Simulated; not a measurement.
## Ga2AsN: single-point calculation

Ga2AsN (4 atoms in the cell), computed with independent-particle optics of PBE bands, plane waves, PAW.

The structure was built on a prototype by a generator; it need not be a known phase. The run did not end well. The geometry comes from this level: r2SCAN.

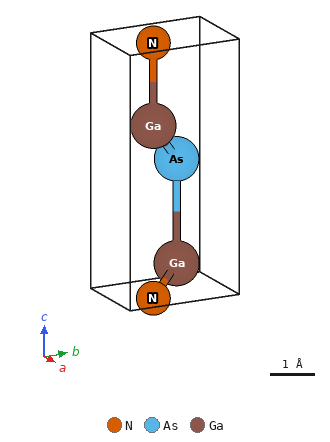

**Figure 1.** The structure as given in the input (ball-and-stick view of the cell of the calculation, seen slightly off an axis). Near neighbours in the crystal (not all of them lie inside the picture): N has 4 Ga at 1.95 to 2.13 Å; As has 4 Ga at 2.33 to 2.45 Å; Ga has 3 As at 2.33 Å and 1 N at 1.95 Å; Ga has 1 As at 2.45 Å and 3 N at 2.13 Å.

What the run reported:

```json
{"quantity": "outcome", "value": "stopped at the time limit"}
{"quantity": "space group (tolerance 0.01 Å)", "value": "P3m1 (156)"}
{"quantity": "electrons treated", "value": "46"}
{"quantity": "free energy", "value": "−12806.3262 eV"}
{"quantity": "Fermi energy", "value": "9.882 eV"}
{"quantity": "hardware", "value": "4 threads of Arm Neoverse V2, 24 GiB of memory available, shared host"}
{"quantity": "wall time", "value": "3.9 min (CPU time 7.7 min)"}
{"quantity": "peak memory", "value": "1.5 GiB"}
```

The run was cut off by its time limit, so the output is incomplete. Warnings of the run: an analysis step after the SCF failed.

The input:
```yaml
crystal:
  lattice:
    - [3.5830262622, 0.0, 0.0]
    - [-1.7915131311, 3.1029917655, 0.0]
    - [0.0, 0.0, 6.0045419945]
  atoms:
    - { symbol: "N", position: [0.6666666667, 0.3333333333, -0.0015673629] }
    - { symbol: As, position: [0.3333333333, 0.6666666667, 0.4933170943] }
    - { symbol: Ga, position: [0.6666666667, 0.3333333333, 0.6736064416] }
    - { symbol: Ga, position: [0.3333333333, 0.6666666667, 0.0846438269] }
kpoints:
  mp_grid: { grid: [12, 12, 4] }
hamiltonian:
  xc: pbe
scf:
  occupations: { method: fermi_dirac, width: 0.02 }
output:
  optics: { e_range: [0, 12], de: 0.05, sigma: 0.1, bands: auto }
```

Run as:
```bash
dft run input.yaml --threads 4 --pin off --max-ram 3686MiB --backend cpu --events-out ev --progress --plain --runs-dir out
```

The program's output:
```
Engine: dft, aarch64-unknown-linux-gnu
Pseudopotentials: kind: paw
Pseudopotential: N, paw, valence charge 5, recommended cutoff 420 eV (normal), N.paw
Pseudopotential: As, paw, valence charge 15, recommended cutoff 420 eV (normal), As.paw
Pseudopotential: Ga, paw, valence charge 13, recommended cutoff 420 eV (normal), Ga.paw
Functional definition: PBE
  parameter kappa = 0.804
  parameter beta = 0.06672455060314922
  exchange = pbe_x(kappa = kappa, mu = beta*pi^2/3)
  correlation = pbe_c(beta = beta)
Crystal: 4 atoms, lattice volume = 66.759 Å³
Basis set: ecut = 420 eV, 1287 PW (Γ)
Bands: 28, of which v1, the nominal top of the filled ones, is band 23 counted from 1 (22 counted from 0)
Symmetry: 6 space group operations
Space group: P3m1 (ITA 156), of the structure as read, at distance tolerance 4.1e-5 Å
k-points: 69 of 576 (time reversal used)
Non-local potential: N, projectors of the file, l = 0: 2, l = 1: 2, l = 2: 1
Non-local potential: As, projectors of the file, l = 0: 2, l = 1: 2, l = 2: 3, l = 3: 1
Non-local potential: Ga, projectors of the file, l = 0: 2, l = 1: 2, l = 2: 3, l = 3: 1
PAW form: soft (Blöchl's): semilocal exchange-correlation on the pseudo side does not see the compensation charge
PAW one-centre angular grid: N, 110 points (default); XC on 64 Gauss nodes
PAW one-centre angular grid: As, 590 points (default); XC on 64 Gauss nodes
PAW one-centre angular grid: Ga, 590 points (default); XC on 64 Gauss nodes
Initial density: superposition of atomic densities (neutral atoms: chi_scale 0, normalization atom), corrected by the library's trained network
Initial wavefunctions: pseudopotential atomic-orbital guess
Functional: x = pbe(κ = 0.804, μ = 0.2195149727645171), c = pbe(β = 0.06672455060314922)
SCF iter   1: F=—  HF=-12806.327268 eV  |F-HF|=—  |Δ(HF+E_count)|=         —  Δρ=2.73e-3  dr2=8.75e-3  ethr=1.77e-3  ⟨swp⟩=6.0  Hψ=8221  notcnv=0
preconditioner: auto → LDOS  [insulator: Δε(μ)=0.060 eV  Ē_g=15.147 eV  σ=0.020 eV  W_gap=0.63  n_scr=22 (ndim 8)  ℏωp=27.3 eV  f_vac=0.032  D(μ)=0.46/eV (n_scr^D=2)  ε∞_Penn≈4.2  β→1.0]
SCF iter   2: F=—  HF=-12806.328483 eV  |F-HF|=—  |Δ(HF+E_count)|=   1.22e-3  Δρ=2.60e-3  dr2=8.84e-3  ethr=1.90e-5  ⟨swp⟩=2.9  Hψ=4140  notcnv=0  defer=58
preconditioner: auto → Resta (q_TF=auto, 2.564 Å⁻¹)  ε∞=4.2  [insulator: Δε(μ)=0.148 eV  Ē_g=15.127 eV  σ=0.020 eV  W_gap=0.90  n_scr=22 (ndim 8)  ℏωp=27.3 eV  f_vac=0.034  D(μ)=0.17/eV (n_scr^D=0)  ε∞_Penn≈4.2  β→0.5]
SCF iter   3: F=—  HF=-12806.326124 eV  |F-HF|=—  |Δ(HF+E_count)|=   2.36e-3  Δρ=4.77e-4  dr2=1.48e-4  ethr=1.90e-5  ⟨swp⟩=2.2  Hψ=2688  notcnv=0  defer=58
SCF iter   4: F=—  HF=-12806.326203 eV  |F-HF|=—  |Δ(HF+E_count)|=   7.98e-5  Δρ=1.78e-4  dr2=3.49e-5  ethr=3.21e-7  ⟨swp⟩=2.0  Hψ=3458  notcnv=0  defer=58
SCF iter   5: F=—  HF=-12806.326204 eV  |F-HF|=—  |Δ(HF+E_count)|=   7.29e-7  Δρ=6.40e-5  dr2=3.77e-6  ethr=7.59e-8  ⟨swp⟩=2.0  Hψ=3456  notcnv=0  defer=58
SCF iter   6: F=—  HF=-12806.326209 eV  |F-HF|=—  |Δ(HF+E_count)|=   4.69e-6  Δρ=2.72e-5  dr2=4.12e-7  ethr=8.20e-9  ⟨swp⟩=2.0  Hψ=3460  notcnv=0  defer=58
SCF iter   7: F=—  HF=-12806.326209 eV  |F-HF|=—  |Δ(HF+E_count)|=   1.64e-7  Δρ=1.08e-5  dr2=9.34e-8  ethr=8.96e-10  ⟨swp⟩=2.0  Hψ=3458  notcnv=0  defer=58
SCF iter   8: F=—  HF=-12806.326209 eV  |F-HF|=—  |Δ(HF+E_count)|=   5.89e-8  Δρ=4.11e-6  dr2=1.46e-8  ethr=2.03e-10  ⟨swp⟩=2.0  Hψ=3458  notcnv=0  defer=58
SCF iter   9: F=—  HF=-12806.326209 eV  |F-HF|=—  |Δ(HF+E_count)|=   1.96e-8  Δρ=2.10e-6  dr2=1.85e-9  ethr=3.17e-11  ⟨swp⟩=2.0  Hψ=3113  notcnv=0  defer=58
SCF iter  10: F=—  HF=-12806.326209 eV  |F-HF|=—  |Δ(HF+E_count)|=   1.02e-9  Δρ=6.69e-7  dr2=3.05e-10  ethr=4.02e-12  ⟨swp⟩=2.0  Hψ=3063  notcnv=0  defer=58
SCF iter  11: F=—  HF=-12806.326209 eV  |F-HF|=—  |Δ(HF+E_count)|=  4.13e-10  Δρ=2.97e-7  dr2=5.52e-11  ethr=1.00e-12  ⟨swp⟩=2.0  Hψ=3076  notcnv=0  defer=58
SCF iter  12: F=—  HF=-12806.326209 eV  |F-HF|=—  |Δ(HF+E_count)|=  1.46e-11  Δρ=1.63e-7  dr2=2.16e-11  ethr=1.00e-12  ⟨swp⟩=5.9  Hψ=6181  notcnv=0
SCF iter  13: F=-12806.326209 eV  HF=-12806.326209 eV  |F-HF|=1.82e-12  |Δ(HF+E_count)|=  1.82e-12  Δρ=6.86e-8  dr2=4.14e-12  ethr=1.00e-12  ⟨swp⟩=3.0  Hψ=4098  notcnv=0
SCF 1 converged in 13 iterations: F = -12806.326209 eV  dr2 = 4.14e-12
  greatest PAW one-centre occupation: 0.999 electrons in one spin orbital (limit 2), on the As atom at site 1 (counted from 0), in its partial waves of l = 2
```

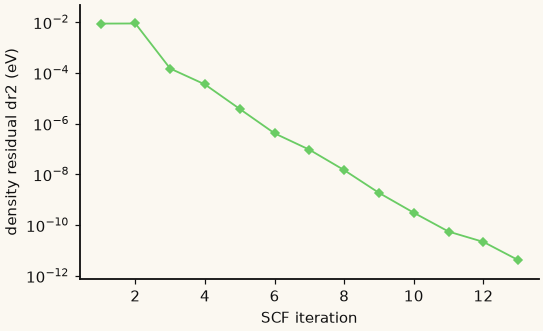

**Figure 2.** Convergence of the self-consistent field: density residual dr2 against the SCF iteration. The residual falls almost steadily, with no more than small rises. The field converged; the run failed or was cut off later.

```
NSCF: frozen V_eff on 69 k-points
Optics k sum: 0 of 69 k-points
Optics k sum: 4 of 69 k-points
Optics k sum: 7 of 69 k-points
Optics k sum: 11 of 69 k-points
Optics k sum: 14 of 69 k-points
Optics k sum: 18 of 69 k-points
Optics k sum: 21 of 69 k-points
Optics k sum: 25 of 69 k-points
Optics k sum: 28 of 69 k-points
Optics k sum: 32 of 69 k-points
Optics k sum: 35 of 69 k-points
Optics k sum: 38 of 69 k-points
Optics k sum: 42 of 69 k-points
Optics k sum: 45 of 69 k-points
Optics k sum: 49 of 69 k-points
Optics k sum: 52 of 69 k-points
Optics k sum: 56 of 69 k-points
Optics k sum: 59 of 69 k-points
Optics k sum: 63 of 69 k-points
Optics k sum: 66 of 69 k-points
Optics k sum: 69 of 69 k-points
Optics k sum: 0 of 69 k-points
Optics k sum: 4 of 69 k-points
Optics k sum: 7 of 69 k-points
Optics k sum: 11 of 69 k-points
Optics k sum: 14 of 69 k-points
Optics k sum: 18 of 69 k-points
Optics k sum: 21 of 69 k-points
Optics k sum: 25 of 69 k-points
Optics k sum: 28 of 69 k-points
Optics k sum: 32 of 69 k-points
Optics k sum: 35 of 69 k-points
Optics k sum: 38 of 69 k-points
Optics k sum: 42 of 69 k-points
Optics k sum: 45 of 69 k-points
Optics k sum: 49 of 69 k-points
WARN: the run was ended behind the SCF: a stop after 49 completed k-points of the optical sum inside the mesh's cells. The result of record stands; what else was asked for is given out only as far as it was finished by then, or is formed of that. The run will not end as completed
SCF converged after 13 iterations
Free energy (F): -12806.326209 eV
Harris-Foulkes:  -12806.326209 eV  (|F-HF|=1.82e-12)
Internal energy: -12806.325881 eV  (E = F + TS)
E sigma→0 (E₀):  -12806.326045 eV
Entropy (-TS):   -0.000328 eV (-0.082 meV/atom)
Fermi energy:    9.881851 eV
--- Per-component energies (eV) ---
  E_band       = -310.162588
  E_kinetic    = 463.829265
  E_local      = -5850.302336  (includes V_loc(G=0)·N_el)
  E_nonlocal   = 227.792051
  E_hartree    = 2867.285380
  E_xc         = -277.051122
  E_vxc        = -271.252772  (∫ρ·V_xc dr)
  E_paw        = -5943.118842  (= ΣΔE_a)
  E_vpaw       = -614.799399  (= ΣTr[D̂ρ^β])
  E_aug_tail   = -0.000137  (compensation charges beyond the density's cutoff)
  E_ewald      = -4294.760140
  E_smearing   = -0.000328  (= −TS)
  E_closure    = 0.000000  (closes the sum)
  Σ components = -12806.326209   (vs F -12806.326209, Δ=0.00e0)
--- Band table (eV; the first three rows and the last of 69) ---
  k-point 0: bands = ["-25.4959", "-25.4892", "-25.4892", "-25.4627", "-25.4627", "-6.5326", "-5.7170", "-5.7170", "-5.6709", "-5.6463", "-5.6463", "-5.2462", "-5.2462", "-5.1100", "-5.1100", "-4.9738", "-2.7533", "2.0090", "6.9601", "6.9601", "8.0749", "8.3103", "10.2828", "10.2828", "13.1269", "14.8506", "14.8506", "15.3549"]
  k-point 1: bands = ["-25.4958", "-25.4892", "-25.4892", "-25.4627", "-25.4627", "-6.5225", "-5.7169", "-5.7169", "-5.6468", "-5.6468", "-5.6438", "-5.2457", "-5.2457", "-5.1102", "-5.1102", "-4.8988", "-3.0822", "2.7605", "6.4358", "6.9875", "6.9875", "9.5047", "10.2192", "10.2192", "13.3964", "14.1926", "14.9921", "14.9921"]
  k-point 2: bands = ["-25.4958", "-25.4892", "-25.4892", "-25.4627", "-25.4627", "-6.5128", "-5.7168", "-5.7168", "-5.6473", "-5.6473", "-5.6180", "-5.2453", "-5.2453", "-5.1105", "-5.1105", "-4.7909", "-3.4105", "4.2395", "4.7146", "7.0156", "7.0156", "10.0806", "10.1550", "10.1550", "13.2066", "13.8974", "15.2848", "15.2848"]
  k-point 68: bands = ["-25.4925", "-25.4903", "-25.4898", "-25.4600", "-25.4597", "-6.4465", "-5.7556", "-5.7025", "-5.6645", "-5.6132", "-5.3917", "-5.3120", "-5.2018", "-5.1440", "-5.1408", "-3.7872", "-0.7271", "2.2835", "2.7173", "4.4837", "5.4652", "6.6075", "7.7697", "12.0622", "12.3592", "13.2054", "14.1102", "15.7539"]
Error: SIGTERM received: cancelled by the caller after 49 completed k-points of the optical sum inside the mesh's cells, in an analysis behind the self-consistent cycle: that cycle's result was reported, and what else the deck asks for behind it is given out only as far as it was finished by then, or is formed of that: a resume of the run directory makes the rest
```
